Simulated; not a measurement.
## Electronic structure of H$_{5}$NOSi in real space

Input

```
crystal:
  periodic: [false, false, false]
  atoms:
    - { symbol: Si, position_ang: [0.0, 0.0, 0.0] }
    - { symbol: O, position_ang: [0.0, 0.0, 1.68] }
    - { symbol: H, position_ang: [-0.9095, -0.2814, 2.0171] }
    - { symbol: H, position_ang: [1.3768, 0.0, -0.4862] }
    - { symbol: "N", position_ang: [-0.8572, 1.4851, -0.6061] }
    - { symbol: H, position_ang: [-1.8773, 1.43, -0.8888] }
    - { symbol: H, position_ang: [-0.3367, 2.4058, -0.6766] }
    - { symbol: H, position_ang: [-0.6877, -1.1914, -0.4862] }
basis:
  gaussian: { orbitals: def2-SVP }
hamiltonian:
  xc: { name: BHLYP }
relax:
  f_tol: 0.02
  max_steps: 40
output:
  orbitals: {}
```

Command:

```sh
dft run input.yaml --threads 2 --pin off --max-ram 3072MiB --backend cpu --events-out ev --progress --plain --runs-dir out
```

The fields are those of the run's last geometry, not of the input's.

Computed with RKS BHLYP/def2-SVP.

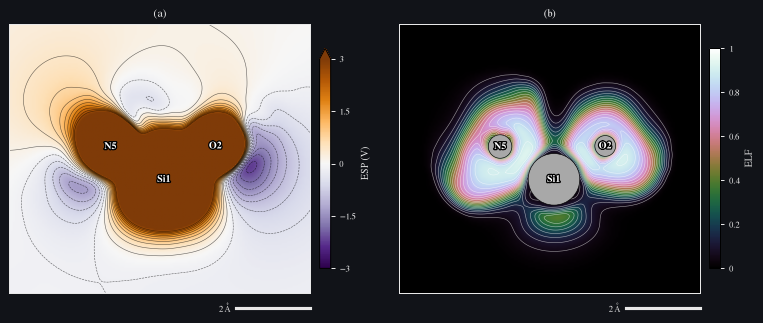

Figure 1. (a) electrostatic potential; (b) ELF on the plane of atoms O2, Si1 and N5. Grey discs cover the atomic cores in the ELF map.

Describe what can be read from this map.

Answer. The plane passes through Si, O and N nuclei. Si–O (1.66 Å): the ELF peaks at about 0.90 between the atoms, as expected for a polar covalent bond. Si–N (1.71 Å): the ELF peaks at about 0.95 between the atoms: a polar covalent bond. The ELF also peaks beside N5 and O2, away from the bonds: lone-pair regions. In this plane, outside the dense part of the molecule, the potential is most negative (−2.2 V) near O2.

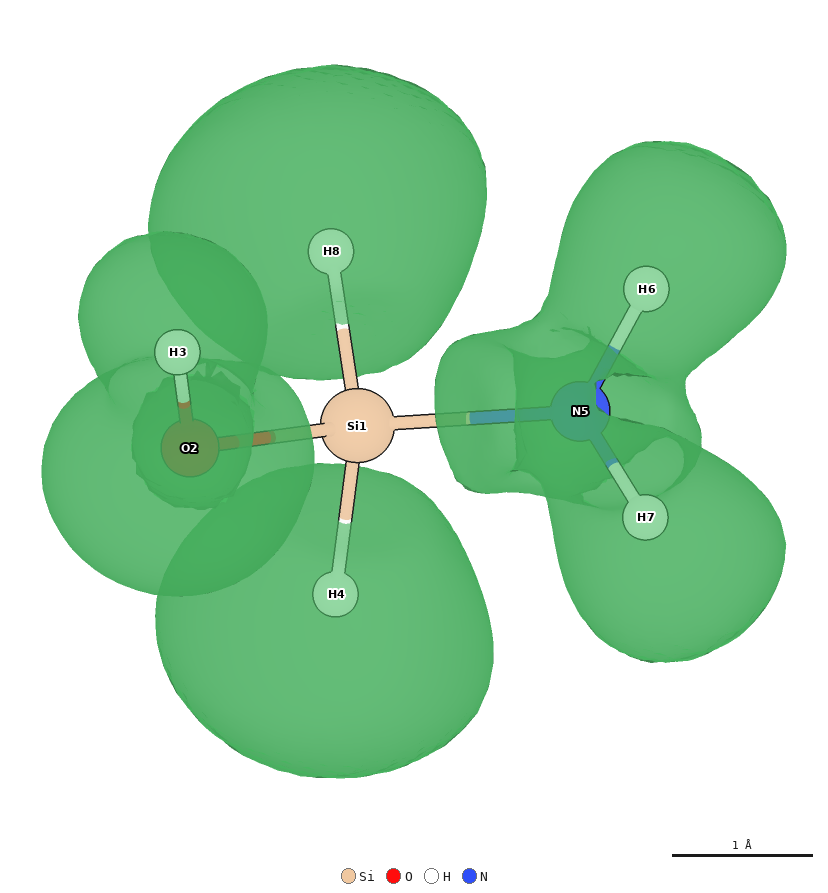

Figure 2. Isosurface of the ELF at 0.75 (green), seen from one side. Only the valence region is drawn (cores and ρ < 0.01 e/Å³ removed).

Identify the bonds, lone pairs and shells in this picture.

Answer. The surface consists of two regions around hydrogen nuclei, one joined region spread over several atoms (H, N), in which their bonds and any lone pairs are merged and one joined region spread over several atoms (H, O), in which their bonds and any lone pairs are merged.

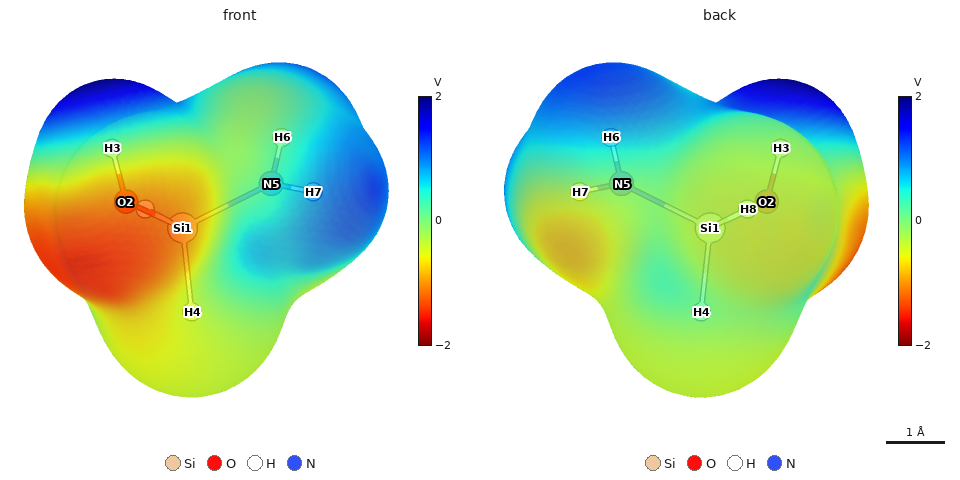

Figure 3. The electrostatic potential painted on the density surface at 0.001 e/bohr³, seen from the front and from behind; the colour scale runs from red (negative) to blue (positive).

Describe the electrostatic potential map.

Answer. The most negative region (about −1.6 V) lies over O2, the most positive (about +1.9 V) over H3. O2 is a likely acceptor of a hydrogen bond.

The BHLYP/def2-SVP relaxation behind this (8 atoms in its input) took 16 s (wall time) on 2 threads of Intel Xeon Platinum 8259CL (Skylake/Cascade Lake), with a peak memory of 0.16 GiB. The host was shared, and the program was a development build.
